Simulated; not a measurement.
## Ge7F2 (fluorine-terminated (110) film, 7 layers): band gap by G0W0 on PBEsol

Aim: the quasiparticle gap of Ge7F2 (fluorine-terminated (110) film, 7 layers), starting from PBEsol.

Main program and level: unnamed code; PBEsol, then G0W0 on it, plane waves, PAW.

## 1. The structure

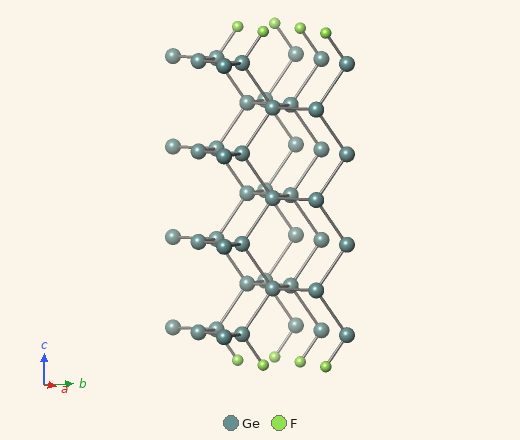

The cell as given, from the side, with the c axis up (germanium teal, fluorine green). 2×1×1 cells are drawn. Some periodic images of atoms are drawn too.

The cell holds 18 atoms: 14 Ge and 4 F. Its edges and angles: a = 4.001 Å, b = 5.658 Å, c = 56.700 Å, α = 90.0°, β = 90.0°, γ = 90.0°. It derives from Ge. Vacuum lies along c.

The start is a generated structure, not a measured one. The Coulomb interaction is cut off across the vacuum.

The logs state that the PAW files were generated under PBE.

## 2. Relaxation

The structure is relaxed first.

This step: DFT, PBEsol, plane waves, PAW; PAW set soft_1.

Contents of input.yaml:

```yaml
crystal:
  lattice:
    - [4.000810168, 0.0, 0.0]
    - [0.0, 5.658, 0.0]
    - [0.0, 0.0, 56.7]
  atoms:
    - { symbol: Ge, position: [0.0, 0.0, 0.394158461] }
    - { symbol: Ge, position: [0.0, 0.75, 0.4294389738] }
    - { symbol: Ge, position: [0.5, 0.5, 0.4294389738] }
    - { symbol: Ge, position: [0.5, 0.25, 0.394158461] }
    - { symbol: Ge, position: [0.0, 0.0, 0.4647194873] }
    - { symbol: Ge, position: [0.0, 0.75, 0.5] }
    - { symbol: Ge, position: [0.5, 0.5, 0.5] }
    - { symbol: Ge, position: [0.5, 0.25, 0.4647194873] }
    - { symbol: Ge, position: [0.0, 0.0, 0.5352805127] }
    - { symbol: Ge, position: [0.0, 0.75, 0.5705610262] }
    - { symbol: Ge, position: [0.5, 0.5, 0.5705610262] }
    - { symbol: Ge, position: [0.5, 0.25, 0.5352805127] }
    - { symbol: Ge, position: [0.0, 0.0, 0.605841539] }
    - { symbol: Ge, position: [0.5, 0.25, 0.605841539] }
    - { symbol: F, position: [0.0, 0.827601046, 0.369829167] }
    - { symbol: F, position: [0.5, 0.422398954, 0.369829167] }
    - { symbol: F, position: [0.0, 0.827601046, 0.630170833] }
    - { symbol: F, position: [0.5, 0.422398954, 0.630170833] }
  periodic: [true, true, false]
kpoints:
  mp_grid: { grid: [6, 4, 1] }
hamiltonian:
  xc: pbesol
  pseudopotentials: { kind: paw, paw: { folder: soft_1 }, xc_functional: pbe }
scf:
  occupations: { method: fermi_dirac, width: 0.02 }
relax:
  f_tol: 0.02
  max_steps: 100
```

The run is started by

```sh
$ dft run input.yaml --threads 3 --pin off --max-ram 92160MiB --backend cuda --events-out ev --progress --plain --runs-dir out --devices 1 --max-vram 13GiB
```

Numbers of over 12 decimals in the logs are rounded to 6 here.

What it wrote:

```text
GPUs: using 1 of 1 available (devices: 1).
Engine: dft, x86_64-unknown-linux-gnu
Pseudopotentials: kind: paw
Pseudopotential: Ge, paw, valence charge 14, recommended cutoff 420 eV (normal), soft_1/Ge.paw
Pseudopotential: F, paw, valence charge 7, recommended cutoff 420 eV (normal), soft_1/F.paw
Functional definition: PBEsol
  exchange = pbesol_x
  correlation = pbesol_c
device memory: the entry about to start is reckoned to put 8.0 GiB on a device that reports 40.6 GiB free (of which the cap on the GPU budget leaves the run 13.0 GiB)
GPU FFT provider: cuFFT
GPU libraries: cuBLAS 13.8.2, cuFFT 12.4.0, cuSOLVER 12.3.4
Crystal: 18 atoms, lattice volume = 1283.494 Å³
Basis set: ecut = 420 eV, 25263 PW (Γ), exchange–correlation on 54×80×768 points (8 copies of the dense FFT grid, shifted against one another)
Bands: 135, of which v1, the nominal top of the filled ones, is band 112 counted from 1 (111 counted from 0)
Symmetry: 8 space group operations
Space group: Pmma (ITA 51), of the structure as read, at distance tolerance 1.1e-4 Å
k-points: 12 of 24
Non-local potential: Ge, projectors of the file, l = 0: 2, l = 1: 2, l = 2: 3, l = 3: 1
Non-local potential: F, projectors of the file, l = 0: 2, l = 1: 2, l = 2: 1
PAW form: soft (Blöchl's): semilocal exchange-correlation on the pseudo side does not see the compensation charge
PAW frozen core: Ge, regenerated for the run's functional, and the local potential with it (the file was generated under x = pbe(κ = 0.804, μ = 0.219515), c = pbe(β = 0.066725))
PAW frozen core: F, regenerated for the run's functional, and the local potential with it (the file was generated under x = pbe(κ = 0.804, μ = 0.219515), c = pbe(β = 0.066725))
PAW one-centre angular grid: Ge, 590 points (default); XC on 64 Gauss nodes
PAW one-centre angular grid: F, 110 points (default); XC on 64 Gauss nodes
Initial density: superposition of atomic densities (neutral atoms: chi_scale 0, normalization atom)
Initial wavefunctions: pseudopotential atomic-orbital guess
GPU buffer pool allocated for 414720 grid points (all kernels)
GPU transforms: local potential and band sums: pruned to the plane-wave sphere, on 27×40×384
Functional: x = pbesol(κ = 0.804, μ = 0.123457), c = pbesol(β = 0.046)
SCF iter   1: F=—  HF=-62752.861114 eV  |F-HF|=—  |Δ(HF+E_count)|=         —  Δρ=3.22e-2  dr2=1.22e1  ethr=3.10e-3  ⟨swp⟩=8.8  Hψ=7721  notcnv=0  defer=87
preconditioner: auto → Resta (q_TF=auto, 2.040 Å⁻¹)  ε∞=1.5  [insulator: Δε(μ)=0.265 eV  Ē_g=21.825 eV  σ=0.020 eV  W_gap=1.00  n_scr=196 (ndim 8)  ℏωp=15.5 eV  f_vac=0.702  D(μ)=0.01/eV (n_scr^D=0)  ε∞_Penn≈1.5  vacuum switching on, ρ_ref=3.5e-2 e/Å³]
SCF iter   2: F=—  HF=-62751.117735 eV  |F-HF|=—  |Δ(HF+E_count)|=    1.74e0  Δρ=2.40e-2  dr2=7.86e0  ethr=3.10e-3  ⟨swp⟩=3.8  Hψ=2814  notcnv=0  defer=203
preconditioner: auto → LDOS  [insulator: Δε(μ)=0.109 eV  Ē_g=21.571 eV  σ=0.020 eV  W_gap=0.88  n_scr=196 (ndim 8)  ℏωp=15.5 eV  f_vac=0.705  D(μ)=0.79/eV (n_scr^D=6)  ε∞_Penn≈1.5  β→1.0]
SCF iter   3: F=—  HF=-62750.118338 eV  |F-HF|=—  |Δ(HF+E_count)|=   9.99e-1  Δρ=5.53e-3  dr2=1.13e0  ethr=3.10e-3  ⟨swp⟩=3.2  Hψ=2390  notcnv=0  defer=191
SCF iter   4: F=—  HF=-62750.132604 eV  |F-HF|=—  |Δ(HF+E_count)|=   1.43e-2  Δρ=3.82e-3  dr2=1.09e0  ethr=5.06e-4  ⟨swp⟩=3.8  Hψ=2532  notcnv=0  defer=201
SCF iter   5: F=—  HF=-62750.004236 eV  |F-HF|=—  |Δ(HF+E_count)|=   1.28e-1  Δρ=1.29e-3  dr2=1.44e-1  ethr=4.87e-4  ⟨swp⟩=3.2  Hψ=2233  notcnv=0  defer=188
SCF iter   6: F=—  HF=-62749.983360 eV  |F-HF|=—  |Δ(HF+E_count)|=   2.09e-2  Δρ=3.41e-4  dr2=9.21e-3  ethr=6.44e-5  ⟨swp⟩=3.8  Hψ=2211  notcnv=0  defer=189
SCF iter   7: F=—  HF=-62749.983305 eV  |F-HF|=—  |Δ(HF+E_count)|=   5.46e-5  Δρ=1.83e-4  dr2=3.45e-4  ethr=4.11e-6  ⟨swp⟩=2.2  Hψ=2102  notcnv=0  defer=189
SCF iter   8: F=—  HF=-62749.983379 eV  |F-HF|=—  |Δ(HF+E_count)|=   7.41e-5  Δρ=6.10e-5  dr2=3.49e-5  ethr=1.54e-7  ⟨swp⟩=3.0  Hψ=3130  notcnv=0  defer=189
SCF iter   9: F=-62749.983381 eV  HF=-62749.983382 eV  |F-HF|=1.28e-6  |Δ(HF+E_count)|=   2.44e-6  Δρ=1.05e-5  dr2=1.96e-6  ethr=4.46e-9  ⟨swp⟩=6.0  Hψ=6613  notcnv=0
SCF 1 converged in 9 iterations: F = -62749.983381 eV  dr2 = 1.96e-6
  greatest PAW one-centre occupation: 0.999 electrons in one spin orbital (limit 2), on the Ge atom at site 12 (counted from 0), in its partial waves of l = 2
relax step   1: F+E_penalty+E_count = -62749.98338057 eV  Δ(F+E_penalty+E_count) = +0.000e0 eV  max|allowed force component| = 1.310e0 eV/Å  Δτ_max = 0.0000 Å  (9 SCF iters, dr2 threshold 1.00e-5 eV, accepted)
[...]
relax step   2: F+E_penalty+E_count = -62750.11514474 eV  Δ(F+E_penalty+E_count) = -1.318e-1 eV  max|allowed force component| = 5.640e-1 eV/Å  Δτ_max = 0.1404 Å  (6 SCF iters, dr2 threshold 1.00e-4 eV, accepted)
[...]
relax step   3: F+E_penalty+E_count = -62750.13684346 eV  Δ(F+E_penalty+E_count) = -2.170e-2 eV  max|allowed force component| = 3.566e-1 eV/Å  Δτ_max = 0.1943 Å  (7 SCF iters, dr2 threshold 1.99e-5 eV, accepted)
[...]
relax step   4: F+E_penalty+E_count = -62750.16817330 eV  Δ(F+E_penalty+E_count) = -3.133e-2 eV  max|allowed force component| = 4.244e-2 eV/Å  Δτ_max = 0.0757 Å  (6 SCF iters, dr2 threshold 2.36e-5 eV, accepted)
[...]
relax step   5: F+E_penalty+E_count = -62750.16870541 eV  Δ(F+E_penalty+E_count) = -5.321e-4 eV  max|allowed force component| = 3.411e-3 eV/Å  Δτ_max = 0.0106 Å  (7 SCF iters, accepted)
SCF converged after 7 iterations
Free energy (F): -62750.168705 eV
Harris-Foulkes:  -62750.168705 eV  (|F-HF|=1.64e-8)
Internal energy: -62750.168703 eV  (E = F + TS)
E sigma→0 (E₀):  -62750.168704 eV
Entropy (-TS):   -0.000003 eV (-0.000 meV/atom)
Fermi energy:    -6.544591 eV
--- Per-component energies (eV) ---
  E_band       = -5563.416024
  E_kinetic    = 2084.859456
  E_local      = -1815990.431885  (includes V_loc(G=0)·N_el)
  E_nonlocal   = 3427.360844
  E_hartree    = 905298.131265
  E_xc         = -1294.567427
  E_vxc        = -1298.315215  (∫ρ·V_xc dr)
  E_paw        = -28411.101009  (= ΣΔE_a)
  E_vpaw       = -4383.160868  (= ΣTr[D̂ρ^β])
  E_aug_tail   = 0.003060  (compensation charges beyond the density's cutoff)
  E_ewald      = 872122.556095
  E_core_change = 13.020900  (= ΣΔE_core)
  E_smearing   = -0.000003  (= −TS)
  E_closure    = 0.000000  (closes the sum)
  Σ components = -62750.168705   (vs F -62750.168705, Δ=0.00e0)
--- Forces (eV/Å), atoms counted from 1 ---
  atom   1  Ge    -0.00000000     0.00301352    -0.00179389
  atom   2  Ge    -0.00000000    -0.00069638    -0.00042534
  atom   3  Ge     0.00000000     0.00069638    -0.00042534
  atom   4  Ge     0.00000000    -0.00301352    -0.00179389
  atom   5  Ge    -0.00000000     0.00029856    -0.00106139
  atom   6  Ge     0.00000000    -0.00034106     0.00000000
  atom   7  Ge    -0.00000000     0.00034106    -0.00000000
  atom   8  Ge     0.00000000    -0.00029856    -0.00106139
  atom   9  Ge    -0.00000000     0.00029856     0.00106139
  atom  10  Ge    -0.00000000    -0.00069638     0.00042534
  atom  11  Ge     0.00000000     0.00069638     0.00042534
  atom  12  Ge     0.00000000    -0.00029856     0.00106139
  atom  13  Ge    -0.00000000     0.00301352     0.00179389
  atom  14  Ge     0.00000000    -0.00301352     0.00179389
  atom  15  F     -0.00000000     0.00069070     0.00341053
  atom  16  F      0.00000000    -0.00069070     0.00341053
  atom  17  F     -0.00000000     0.00069070    -0.00341053
  atom  18  F      0.00000000    -0.00069070    -0.00341053
  max |Σ_I F_I| component: 1.73e-18 eV/Å
--- Relaxed structure (5 steps of the walk, 5 accepted, 0 SCFs on fresh bases) ---
  F+E_penalty+E_count = -62750.16870541 eV   max|allowed force component| = 3.411e-3 eV/Å
  cell:  # Å, volume = 1283.4943 Å³
    - [4.000810168, 0.0, 0.0]
    - [0.0, 5.658, 0.0]
    - [0.0, 0.0, 56.7]
  atoms:
    - { symbol: Ge, position: [0, 0.00339289, 0.394056] }
    - { symbol: Ge, position: [0, 0.750232, 0.429336] }
    - { symbol: Ge, position: [0.500000, 0.499768, 0.429336] }
    - { symbol: Ge, position: [0.500000, 0.246607, 0.394056] }
    - { symbol: Ge, position: [0, 9.715685654311393e-5, 0.464667] }
    - { symbol: Ge, position: [0, 0.750023, 0.5] }
    - { symbol: Ge, position: [0.500000, 0.499977, 0.5] }
    - { symbol: Ge, position: [0.500000, 0.249903, 0.464667] }
    - { symbol: Ge, position: [0, 9.715685654311393e-5, 0.535333] }
    - { symbol: Ge, position: [0, 0.750232, 0.570664] }
    - { symbol: Ge, position: [0.500000, 0.499768, 0.570664] }
    - { symbol: Ge, position: [0.500000, 0.249903, 0.535333] }
    - { symbol: Ge, position: [0, 0.00339289, 0.605944] }
    - { symbol: Ge, position: [0.500000, 0.246607, 0.605944] }
    - { symbol: F, position: [2.6566661983834523e-19, 0.817970, 0.369491] }
    - { symbol: F, position: [0.500000, 0.432030, 0.369491] }
    - { symbol: F, position: [-2.6566661983834523e-19, 0.817970, 0.630509] }
    - { symbol: F, position: [0.500000, 0.432030, 0.630509] }
```

Run time: 19 s. Hardware: 1 × NVIDIA H100 80GB HBM3 (shared by 6 runs) with 3 threads of AMD EPYC 7R13 (Zen 3), shared host; peak memory 1.2 GiB; 36 s of CPU time.

The steps of the relaxation:

```tsv
step	energy less that of the first step (eV)	largest force component (eV/Å)
1	0.0000	1.3098
2	-0.1318	0.5640
3	-0.1535	0.3566
4	-0.1848	0.0424
5	-0.1853	0.0034
```

Forces are held to the 8 operations that the run works with; a distortion that breaks them can't arise in this run.

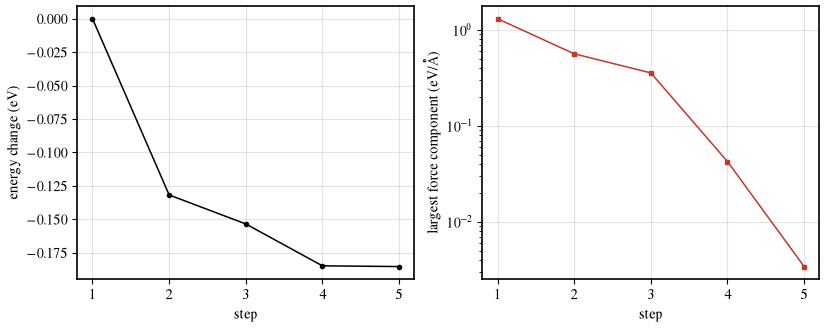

Energy and largest force along the relaxation.

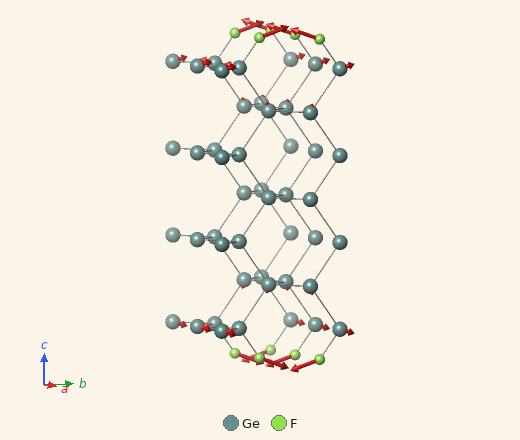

Displacements in the relaxation, exaggerated; the longest in the cell stands for 0.06 Å. 2×1×1 cells are drawn. Some periodic images of atoms are drawn too.

The atoms that moved most (Å):

```tsv
atom	dx	dy	dz	length
F15	0.000	-0.054	-0.019	0.058
F17	0.000	-0.054	0.019	0.058
F16	0.000	0.054	-0.019	0.058
F18	0.000	0.054	0.019	0.058
Ge13	0.000	0.019	0.006	0.020
Ge14	0.000	-0.019	0.006	0.020
Ge1	0.000	0.019	-0.006	0.020
Ge4	0.000	-0.019	-0.006	0.020
```

## 3. The PBEsol band structure

Levels along a band path and on the mesh show where this functional puts the band edges.

The cell differs from the one that the last finished run ended in (c 56.700 → 52.800 Å).

Contents of input.yaml:

```yaml
crystal:
  lattice:
    - [4.000810168, 0.0, 0.0]
    - [0.0, 5.658, 0.0]
    - [0.0, 0.0, 52.8]
  atoms:
    - { symbol: Ge, position: [0.0, 0.0033928893, 0.3862308782] }
    - { symbol: Ge, position: [0.0, 0.7502319534, 0.4241162141] }
    - { symbol: Ge, position: [0.5, 0.4997680466, 0.4241162141] }
    - { symbol: Ge, position: [0.5, 0.2466071107, 0.3862308782] }
    - { symbol: Ge, position: [0.0, 9.71569e-05, 0.4620571897] }
    - { symbol: Ge, position: [0.0, 0.7500229056, 0.5] }
    - { symbol: Ge, position: [0.5, 0.4999770944, 0.5] }
    - { symbol: Ge, position: [0.5, 0.2499028431, 0.4620571897] }
    - { symbol: Ge, position: [0.0, 9.71569e-05, 0.5379428103] }
    - { symbol: Ge, position: [0.0, 0.7502319534, 0.5758837859] }
    - { symbol: Ge, position: [0.5, 0.4997680466, 0.5758837859] }
    - { symbol: Ge, position: [0.5, 0.2499028431, 0.5379428103] }
    - { symbol: Ge, position: [0.0, 0.0033928893, 0.6137691218] }
    - { symbol: Ge, position: [0.5, 0.2466071107, 0.6137691218] }
    - { symbol: F, position: [0.0, 0.8179703255, 0.35985164] }
    - { symbol: F, position: [0.5, 0.4320296745, 0.35985164] }
    - { symbol: F, position: [0.0, 0.8179703255, 0.64014836] }
    - { symbol: F, position: [0.5, 0.4320296745, 0.64014836] }
  periodic: [true, true, false]
kpoints:
  mp_grid: { grid: [6, 4, 1] }
  band_path:
    path: [[0, 0, 0], [0.5, 0, 0], [0.5, 0.5, 0], [0, 0.5, 0], [0, 0, 0]]
    npoints: 10
hamiltonian:
  xc: pbesol
  pseudopotentials: { kind: paw, paw: { folder: soft_1 }, xc_functional: pbe }
scf:
  occupations: { method: fermi_dirac, width: 0.02 }
  n_extra_bands: 10
output:
  eigenvalues: true
  forces: true
  stress: true
  write_density: true
  write_potential: true
  elf: true
  volumetric_format: npy
```

What it wrote:

```text
[...]
GPUs: using 1 of 1 available (devices: 1).
[...]
GPU FFT provider: cuFFT
GPU libraries: cuBLAS 13.8.2, cuFFT 12.4.0, cuSOLVER 12.3.4
Crystal: 18 atoms, lattice volume = 1195.212 Å³
Basis set: ecut = 420 eV, 23511 PW (Γ), exchange–correlation on 54×80×720 points (8 copies of the dense FFT grid, shifted against one another)
Bands: 122, of which v1, the nominal top of the filled ones, is band 112 counted from 1 (111 counted from 0)
Symmetry: 8 space group operations
[...]
k-points: 12 of 24
[...]
GPU buffer pool allocated for 388800 grid points (all kernels)
[...]
SCF iter   1: F=—  HF=-62753.254535 eV  |F-HF|=—  |Δ(HF+E_count)|=         —  Δρ=3.34e-2  dr2=1.30e1  ethr=3.10e-3  ⟨swp⟩=8.9  Hψ=7539  notcnv=0
[...]
SCF iter  11: F=-62750.168658 eV  HF=-62750.168658 eV  |F-HF|=1.56e-8  |Δ(HF+E_count)|=   5.96e-8  Δρ=1.30e-6  dr2=2.35e-8  ethr=4.46e-11  ⟨swp⟩=23.8  Hψ=15228  notcnv=0
SCF 1 converged in 11 iterations: F = -62750.168658 eV  dr2 = 2.35e-8
[...]
NSCF: frozen V_eff on 41 k-points
WARN: The output density's exchange-correlation potential varies sharply where the density is thin. Do not read a vacuum level from v_tot or v_xc, or from such a field of the output density. On a cell that repeats whose density bears no net charge and no dipole along the vacuum's axis use v_es (v_loc + v_h of the components); under efield.dipole_correction with no amplitude use v_es + v_field, which holds any externa [...]
SCF converged after 11 iterations
Free energy (F): -62750.168658 eV
[...]
Internal energy: -62750.168655 eV  (E = F + TS)
E sigma→0 (E₀):  -62750.168657 eV
Entropy (-TS):   -0.000003 eV (-0.000 meV/atom)
Fermi energy:    -6.544597 eV
[...]
--- Forces (eV/Å), atoms counted from 1 ---
  atom   1  Ge    -0.00000000     0.00299921    -0.00182213
  atom   2  Ge    -0.00000000    -0.00068676    -0.00043200
  atom   3  Ge     0.00000000     0.00068676    -0.00043200
  atom   4  Ge     0.00000000    -0.00299921    -0.00182213
  atom   5  Ge    -0.00000000     0.00031430    -0.00107666
  atom   6  Ge     0.00000000    -0.00036519     0.00000000
  atom   7  Ge    -0.00000000     0.00036519    -0.00000000
  atom   8  Ge     0.00000000    -0.00031430    -0.00107666
  atom   9  Ge    -0.00000000     0.00031430     0.00107666
  atom  10  Ge    -0.00000000    -0.00068676     0.00043200
  atom  11  Ge     0.00000000     0.00068676     0.00043200
  atom  12  Ge     0.00000000    -0.00031430     0.00107666
  atom  13  Ge    -0.00000000     0.00299921     0.00182213
  atom  14  Ge     0.00000000    -0.00299921     0.00182213
  atom  15  F     -0.00000000     0.00066853     0.00342378
  atom  16  F      0.00000000    -0.00066853     0.00342378
  atom  17  F     -0.00000000     0.00066853    -0.00342378
  atom  18  F      0.00000000    -0.00066853    -0.00342378
  max |Σ_I F_I| component: 3.47e-18 eV/Å
--- 2D stress c σ (N/m, compression-positive) ---
        3.005277      -0.000000       0.000000
       -0.000000       0.910377       0.000000
        0.000000       0.000000       0.000000
  P = ½ c Tr σ = 1.9578 N/m
--- Band table (eV; the first three rows and the last of 12) ---
  k-point 0: bands = [... 108 lower, -7.4044, -7.3007, -6.8952, -6.7332, -6.3401, -5.9194, -5.5839, -5.2692, ... 6 higher]
  k-point 1: bands = [... 108 lower, -7.6104, -7.5728, -7.3488, -7.3327, -6.0545, -5.9374, -5.7803, -5.4646, ... 6 higher]
  k-point 2: bands = [... 108 lower, -8.1791, -7.9667, -7.6453, -7.6202, -6.3440, -6.2187, -5.6286, -5.6140, ... 6 higher]
  k-point 11: bands = [... 108 lower, -8.2802, -8.2802, -8.2638, -8.2638, -6.0117, -6.0117, -4.7744, -4.7744, ... 6 higher]
```

Run time: 18 s. Hardware: 1 × NVIDIA H100 80GB HBM3 (shared by 6 runs) with 3 threads; peak memory 1.8 GiB.

In the SCF lines HF is the Harris–Foulkes energy and dr2 the Hartree energy of the density residual, in eV; the loop may stop once dr2 is under the threshold and the program's other checks hold. Hψ counts applications of the Hamiltonian.

This step gave:

| Property | Result |
| --- | --- |
| filled bands | 112 |
| gap | 0.3892 eV |
| valence top at | Γ |
| conduction bottom at | Y |
| least direct gap | 0.3931 eV |
| cell height | 52.80 Å |
| thickness between outer atoms | 14.80 Å |
| ionisation potential (top face) | 6.733 eV |
| electron affinity (top face) | 6.344 eV |

Over mesh and path the gap is 0.389 eV, from k = Γ to k = (0.000, 0.500, 0.000). The least direct gap found is 0.393 eV, at k = Γ. The program's warnings for this run: xc potential rough in thin density.

The electronic bands at the labelled points (eV, zero at the top of the highest nominally filled band):

```tsv
point	band 109	band 110	band 111	band 112	band 113	band 114	band 115	band 116
Γ	-0.67	-0.57	-0.16	0.00	0.39	0.81	1.15	1.46
X	-2.19	-2.19	-1.70	-1.70	1.01	1.01	1.13	1.13
S	-1.55	-1.55	-1.53	-1.53	0.72	0.72	1.96	1.96
Y	-1.45	-1.23	-0.91	-0.89	0.39	0.51	1.10	1.12
Γ	-0.67	-0.57	-0.16	0.00	0.39	0.81	1.15	1.46
```

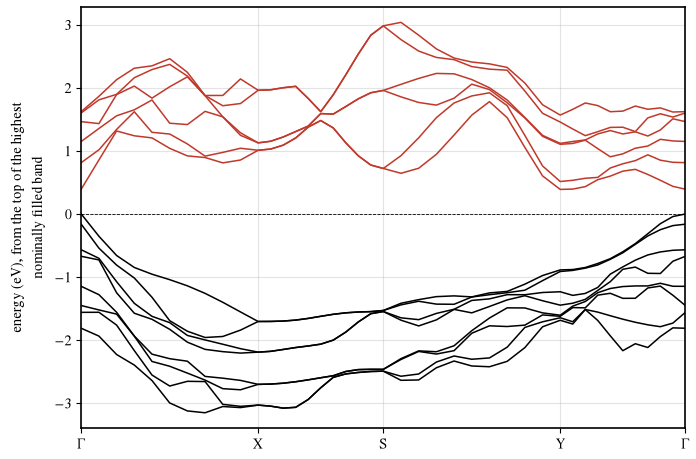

Electronic bands along the path; lines of filled and empty bands in two colours.

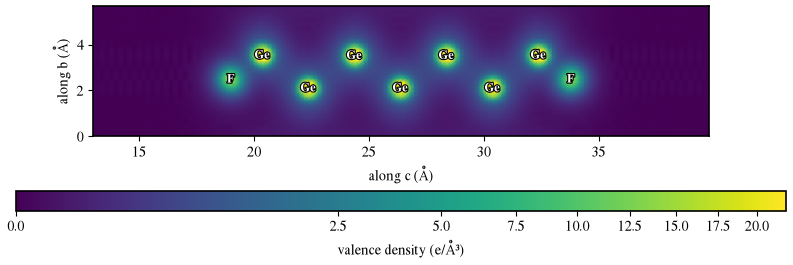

Valence density in the cb plane at fractional x = 0.000, with atoms of Ge and F within 0.2 Å of it. It is the smooth field of the valence electrons, not physical close to the nuclei. The map starts off the cell's origin, so that atoms lie inside it. The colour scale is stretched toward low values. The far vacuum is left out of the map.

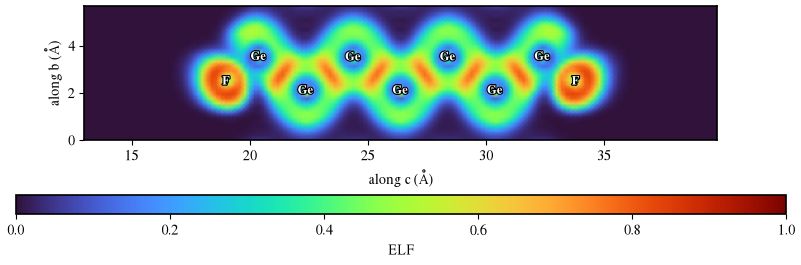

ELF in the cb plane at fractional x = 0.000, with atoms of Ge and F within 0.2 Å of it. It is the smooth field of the valence electrons, not physical close to the nuclei. The map starts off the cell's origin, so that atoms lie inside it. The far vacuum is left out of the map.

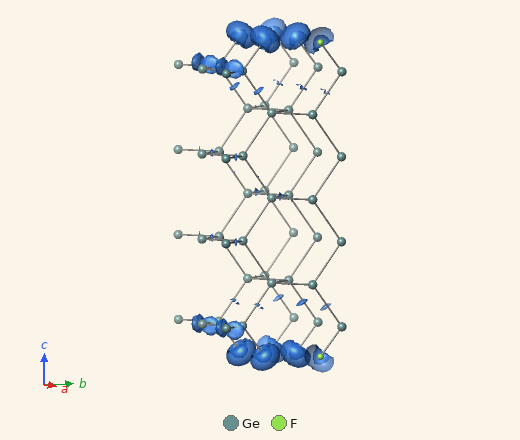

Surface of ELF = 0.77. 2×1×1 cells are drawn.

(Continued in part 2 of 2.)

[Paths, hosts, dates, memory and timing lines, banners, echoed tables and standing remarks are left out of the program output.]

[Logs are printed without paths, hosts, clocks, repeated set-up lines and the standing remarks that a program may print on its own settings, such as how far it seeks lower states.]

[Runs of the session that timed out or met a known fault of the program may be left out.]

[Cells called generated may have been cut or substituted from an entry of the Crystallography Open Database or the Materials Project.]

[Hosts, paths, dates, database ids (printed as entryN), source tags and the programs' standing remarks are cut or masked in the printed files.]
